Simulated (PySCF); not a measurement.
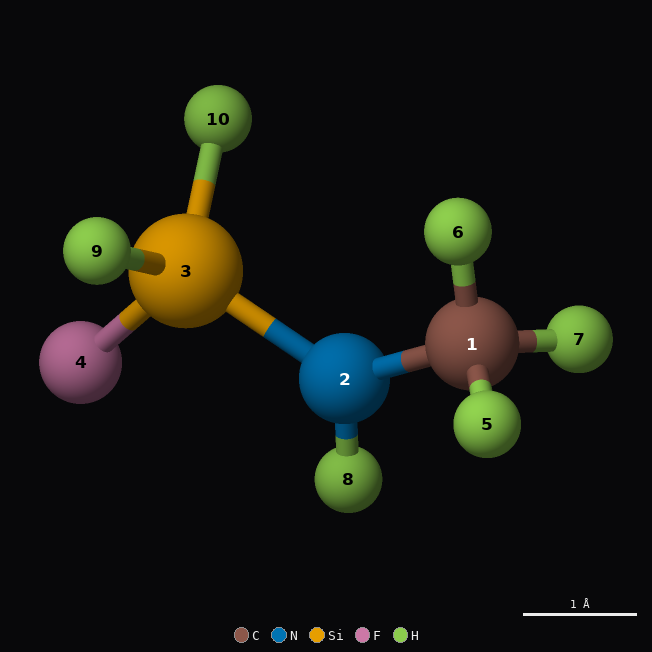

The atoms are numbered. The geometry was computed by an optimisation with PBE0-D3(BJ)/def2-SVP. No frequency run is at hand to confirm it as a minimum.

**What is the geometry at C1?**

C1 has 4 neighbours (N2 at 1.44, H5 at 1.11, H6 at 1.10, H7 at 1.10 Å); the arrangement is tetrahedral.

**What is the geometry at Si3?**

Si3 has 4 neighbours (N2 at 1.71, F4 at 1.62, H9 at 1.49, H10 at 1.49 Å); the arrangement is tetrahedral.

**What is the geometry at N2?**

N2 has 3 neighbours (C1 at 1.44, Si3 at 1.71, H8 at 1.01 Å); the arrangement is trigonal planar.

**What is the dihedral angle C1–N2–Si3–F4?**

180° in size, that is anti.

The PBE0-D3(BJ)/def2-SVP geometry optimisation behind this (10 atoms in its input) took 12 s of wall time on one thread (processor not recorded).
